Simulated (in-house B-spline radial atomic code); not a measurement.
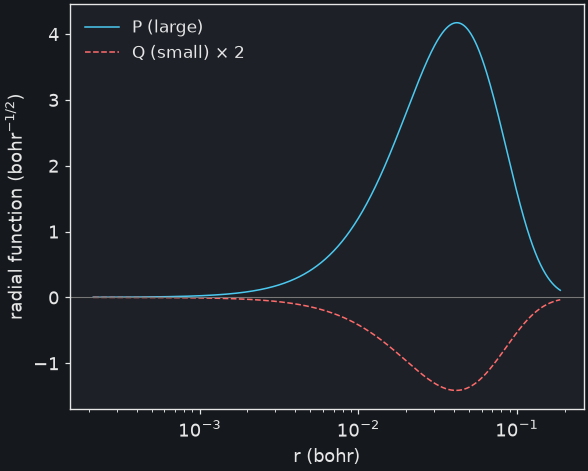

The plutonium ion Pu⁸⁵⁺ in the configuration [He] 2s2 2p5 (open shells shared over both j by 2j + 1). The calculation used an in-house B-spline radial code at this level: Dirac-Hartree-Fock, average of configuration, Fermi nucleus, basis-set limit.

The plot shows the large and small radial components of one occupied spinor.

Q: Which spinor (n, l, j) is it?

Answer: It is 2p3/2. The spinor has κ = −2: the large component has l = 1 and 0 radial nodes, the small one has l = 2. The small component carries 2.8 % of the norm; ⟨r⟩ = 0.0533 bohr and the eigenvalue is −27.00 keV. The nodes of P give n − l − 1 and its extent picks the shell; Q has as many nodes as P for κ < 0 and one more for κ > 0.

A run of the calculation behind this took 0.39 s (wall time) on one thread (processor not recorded).
